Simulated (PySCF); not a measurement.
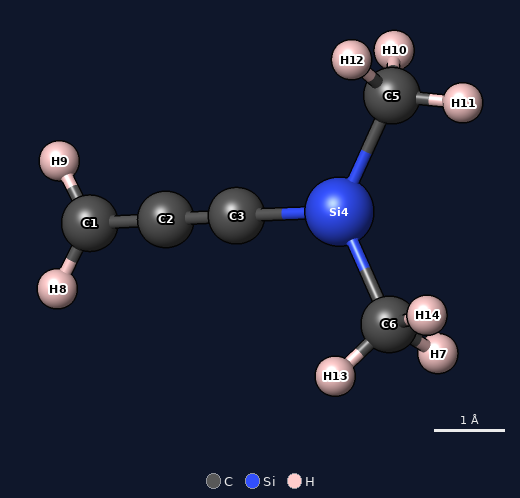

**Figure 1.** The input geometry (ball-and-stick view, seen at a tilt; atoms are numbered from 1 in the order of the input).

# C5H8Si (charge +1): geometry relaxation

C5H8Si, charge +1, multiplicity 2, SMILES [CH2+]C#C[Si](C)C, computed with PBE0-D3(BJ)/def2-SVP geometry optimisation, gas phase (PySCF 2.14.0).

**The input**
```
{"job": {"xc": "PBE0", "basis": "def2-SVP", "d3": "d3bj", "grid": 1, "kind": "geom"}, "charge": 1, "multiplicity": 2}
C      3.659167    -0.218253    -0.099652
C      2.355205    -0.081477     0.141740
C      1.141726     0.042875     0.366802
Si    -0.625786     0.241760     0.684405
C     -1.476462    -0.951399     1.857978
C     -1.532784     1.637628    -0.183945
H     -1.892295     1.321867    -1.162987
H      4.177142     0.467248    -0.750439
H      4.225184    -1.017522     0.349905
H     -1.159612    -1.979209     1.682921
H     -2.560886    -0.913353     1.751144
H     -1.240907    -0.716224     2.895498
H     -0.884439     2.499307    -0.341497
H     -2.398778     1.970085     0.388642
```

The first line tells a small driver script what to run in PySCF; the rest is the geometry in Å.

Run as:
```bash
OMP_NUM_THREADS=1 python <driver script> task.json out
```

**The program's output**
```
step   0  E = -483.90147301  max force = 0.037952
step   1  E = -483.90600115  max force = 0.003295
step   2  E = -483.90617751  max force = 0.000959
step   3  E = -483.90621397  max force = 0.000999
step   4  E = -483.90625287  max force = 0.001120
step   5  E = -483.90626287  max force = 0.000648
step   6  E = -483.90627504  max force = 0.000419
optimisation converged
```

**Trajectory as extended XYZ (Å, eV, eV/Å), 7 frames, from step=0 to step=6**
```
14
Properties=species:S:1:pos:R:3:forces:R:3 step=0 energy=-13167.62978
C     3.6592   -0.2182   -0.0997    0.5139  -0.0449  -0.1009
C     2.3552   -0.0815    0.1417   -0.4205   0.0338   0.0811
C     1.1417    0.0429    0.3668   -1.9516   0.2068   0.3639
Si   -0.6258    0.2418    0.6844    0.3501  -0.0250  -0.0885
C    -1.4765   -0.9514    1.8580    0.2519   0.5426  -0.7799
C    -1.5328    1.6376   -0.1840    0.4996  -0.5410   0.6674
H    -1.8923    1.3219   -1.1630   -0.1116  -0.2987  -0.4424
H     4.1771    0.4672   -0.7504    0.3055   0.4307  -0.4043
H     4.2252   -1.0175    0.3499    0.3391  -0.5032   0.2886
H    -1.1596   -1.9792    1.6829    0.2870  -0.3431  -0.1346
H    -2.5609   -0.9133    1.7511   -0.3487   0.1620  -0.1194
H    -1.2409   -0.7162    2.8955    0.2247   0.2147   0.4376
H    -0.8844    2.4993   -0.3415    0.3809   0.2027  -0.0529
H    -2.3988    1.9701    0.3886   -0.3203  -0.0374   0.2843
14
Properties=species:S:1:pos:R:3:forces:R:3 step=1 energy=-13167.75300
C     3.6396   -0.2906   -0.0416    0.1402   0.0034  -0.0413
C     2.3162   -0.1505    0.2025   -0.1695  -0.0206   0.0608
C     1.0952   -0.0262    0.4313   -0.1638   0.1252  -0.0497
Si   -0.6337    0.2528    0.6795    0.0837  -0.0799   0.0367
C    -1.5420   -0.8860    1.8045    0.0074   0.0410  -0.0904
C    -1.4422    1.6550   -0.1954    0.0114  -0.0381   0.0816
H    -1.7898    1.3194   -1.1913    0.0271  -0.0304   0.0514
H     4.1591    0.4134   -0.7025   -0.0063  -0.0283   0.0228
H     4.2131   -1.1060    0.4137   -0.0185   0.0130  -0.0046
H    -1.2232   -1.9287    1.6392    0.0211   0.0460   0.0030
H    -2.6315   -0.8077    1.6724    0.0151   0.0238  -0.0064
H    -1.3033   -0.6378    2.8559    0.0190   0.0193  -0.0515
H    -0.7433    2.4911   -0.3532    0.0164  -0.0503   0.0034
H    -2.3243    2.0067    0.3633    0.0166  -0.0240  -0.0159
14
Properties=species:S:1:pos:R:3:forces:R:3 step=2 energy=-13167.75779
C     3.6357   -0.2871   -0.0437    0.0463  -0.0141  -0.0021
C     2.3102   -0.1408    0.1969   -0.0394  -0.0193   0.0252
C     1.0899   -0.0142    0.4243    0.0493   0.0430  -0.0451
Si   -0.6307    0.2499    0.6819   -0.0165  -0.0114   0.0131
C    -1.5430   -0.8797    1.7968   -0.0125  -0.0398  -0.0260
C    -1.4392    1.6447   -0.1845   -0.0185   0.0470   0.0418
H    -1.7849    1.3007   -1.1767   -0.0008  -0.0123  -0.0034
H     4.1677    0.4096   -0.7007   -0.0175   0.0062  -0.0002
H     4.1989   -1.1067    0.4154   -0.0048  -0.0059   0.0053
H    -1.2227   -1.9212    1.6343    0.0013  -0.0006   0.0208
H    -2.6313   -0.7956    1.6608    0.0085   0.0074   0.0003
H    -1.3027   -0.6261    2.8453    0.0059   0.0049   0.0037
H    -0.7370    2.4762   -0.3455   -0.0001  -0.0087  -0.0151
H    -2.3211    1.9952    0.3738   -0.0011   0.0035  -0.0182
14
Properties=species:S:1:pos:R:3:forces:R:3 step=3 energy=-13167.75879
C     3.6358   -0.2959   -0.0374   -0.0028   0.0095  -0.0064
C     2.3095   -0.1389    0.1960    0.0017  -0.0440   0.0323
C     1.0893   -0.0040    0.4175    0.0286   0.0514  -0.0457
Si   -0.6316    0.2569    0.6779   -0.0039  -0.0127   0.0118
C    -1.5334   -0.8808    1.7922   -0.0145  -0.0285  -0.0132
C    -1.4485    1.6504   -0.1829   -0.0035   0.0247   0.0252
H    -1.7959    1.3013   -1.1728   -0.0046  -0.0090  -0.0089
H     4.1714    0.3993   -0.6925    0.0082   0.0002  -0.0026
H     4.1916   -1.1192    0.4244   -0.0052  -0.0001   0.0012
H    -1.2069   -1.9204    1.6314   -0.0002  -0.0022   0.0098
H    -2.6221   -0.8015    1.6596   -0.0021  -0.0011   0.0042
H    -1.2907   -0.6243    2.8395   -0.0003   0.0065   0.0090
H    -0.7485    2.4822   -0.3504    0.0001   0.0007  -0.0109
H    -2.3302    1.9998    0.3757   -0.0016   0.0046  -0.0057
14
Properties=species:S:1:pos:R:3:forces:R:3 step=4 energy=-13167.75984
C     3.6378   -0.3091   -0.0287   -0.0466   0.0061   0.0079
C     2.3108   -0.1322    0.1913    0.0576  -0.0325   0.0086
C     1.0908    0.0200    0.4007   -0.0300   0.0390  -0.0205
Si   -0.6317    0.2689    0.6713    0.0100  -0.0107   0.0072
C    -1.5186   -0.8836    1.7842    0.0126   0.0050   0.0070
C    -1.4659    1.6603   -0.1782    0.0213  -0.0185  -0.0132
H    -1.8197    1.3002   -1.1625   -0.0085   0.0014  -0.0043
H     4.1942    0.3752   -0.6779   -0.0020   0.0051  -0.0034
H     4.1722   -1.1417    0.4413    0.0073  -0.0025  -0.0002
H    -1.1802   -1.9199    1.6289   -0.0014  -0.0027  -0.0084
H    -2.6083   -0.8147    1.6561   -0.0091  -0.0076  -0.0005
H    -1.2748   -0.6199    2.8299   -0.0096   0.0054   0.0059
H    -0.7710    2.4928   -0.3614   -0.0014   0.0087   0.0003
H    -2.3457    2.0086    0.3831   -0.0002   0.0038   0.0137
14
Properties=species:S:1:pos:R:3:forces:R:3 step=5 energy=-13167.76012
C     3.6381   -0.3130   -0.0261   -0.0291   0.0166  -0.0045
C     2.3117   -0.1319    0.1909    0.0251  -0.0333   0.0178
C     1.0917    0.0267    0.3959   -0.0170   0.0198  -0.0095
Si   -0.6306    0.2711    0.6700   -0.0019  -0.0040   0.0039
C    -1.5158   -0.8839    1.7824    0.0152   0.0088   0.0109
C    -1.4681    1.6617   -0.1771    0.0127  -0.0149  -0.0202
H    -1.8276    1.2993   -1.1589   -0.0071   0.0053   0.0041
H     4.1943    0.3719   -0.6751    0.0111  -0.0037  -0.0001
H     4.1709   -1.1466    0.4441    0.0037   0.0034  -0.0036
H    -1.1735   -1.9193    1.6295   -0.0001  -0.0003  -0.0062
H    -2.6057   -0.8194    1.6523   -0.0028  -0.0048  -0.0043
H    -1.2759   -0.6169    2.8284   -0.0089   0.0012  -0.0010
H    -0.7746    2.4942   -0.3662   -0.0022   0.0030   0.0027
H    -2.3449    2.0112    0.3883    0.0014   0.0029   0.0101
14
Properties=species:S:1:pos:R:3:forces:R:3 step=6 energy=-13167.76045
C     3.6376   -0.3188   -0.0221    0.0116   0.0043  -0.0063
C     2.3121   -0.1337    0.1920   -0.0215  -0.0039   0.0084
C     1.0920    0.0351    0.3897    0.0140  -0.0047   0.0012
Si   -0.6299    0.2753    0.6670   -0.0060   0.0016  -0.0015
C    -1.5094   -0.8839    1.7795   -0.0015   0.0077   0.0099
C    -1.4727    1.6645   -0.1767   -0.0029  -0.0049  -0.0171
H    -1.8452    1.3001   -1.1531   -0.0040   0.0060   0.0112
H     4.1979    0.3641   -0.6699    0.0043  -0.0044   0.0022
H     4.1675   -1.1539    0.4489    0.0015   0.0038  -0.0033
H    -1.1585   -1.9169    1.6300    0.0032   0.0038  -0.0004
H    -2.5995   -0.8292    1.6440    0.0027  -0.0024  -0.0045
H    -1.2783   -0.6113    2.8261   -0.0050  -0.0030  -0.0065
H    -0.7813    2.4966   -0.3756    0.0003  -0.0047   0.0033
H    -2.3425    2.0168    0.3984    0.0034   0.0008   0.0033
```

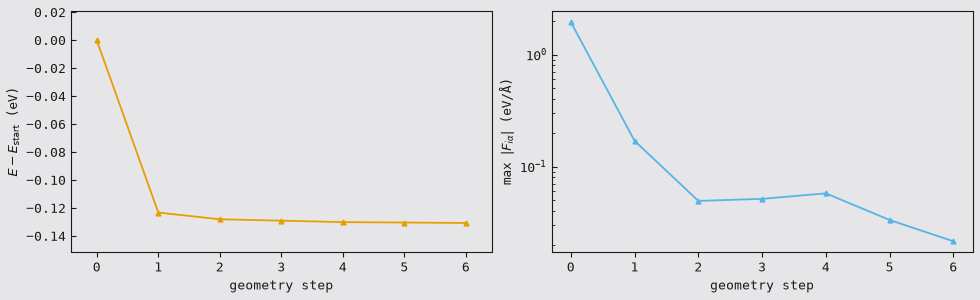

**Figure 2.** Progress of the relaxation, step by step (steps are counted from 0).

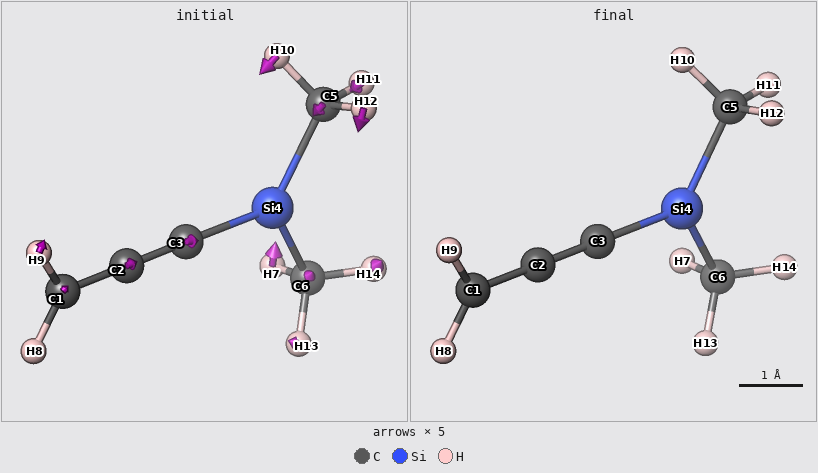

**Figure 3.** Before (left) and after (right) the relaxation, at one scale (ball-and-stick view, seen at a tilt). The pink arrows give the displacements, magnified 5 times. After 6 geometry steps the energy has fallen by 0.131 eV. The largest force component goes from 2 to 0.021 eV/Å. The largest moves after the best rigid fit, 0.087 Å, are those of H7 and H10. Largest moves by element: H 0.087 Å, C 0.058 Å, Si 0.015 Å. Among the contacts that change: C3–Si4 1.807 → 1.760 Å, Si4–C5 1.877 → 1.832 Å, C1–C2 1.333 → 1.355 Å, C1–H8 1.078 → 1.095 Å. Among the angles that change: Si4–C6–H7 111.1° → 108.2°, Si4–C5–H12 111.1° → 108.6°, H13–C6–H14 107.9° → 110.4°. (Atoms are counted from 1 in the order of the input.)

**Key numbers**

| quantity | value |
| --- | --- |
| outcome | converged |
| total energy | −483.906275 hartree |
| ⟨S²⟩ | 0.777 |
| point group | C1 |
| hardware | 1 CPU thread, shared host |
| wall time | 57 s |
| peak memory | 0.59 GiB |

Hardware used: one thread of Arm Neoverse V2. The machine was shared with other jobs.
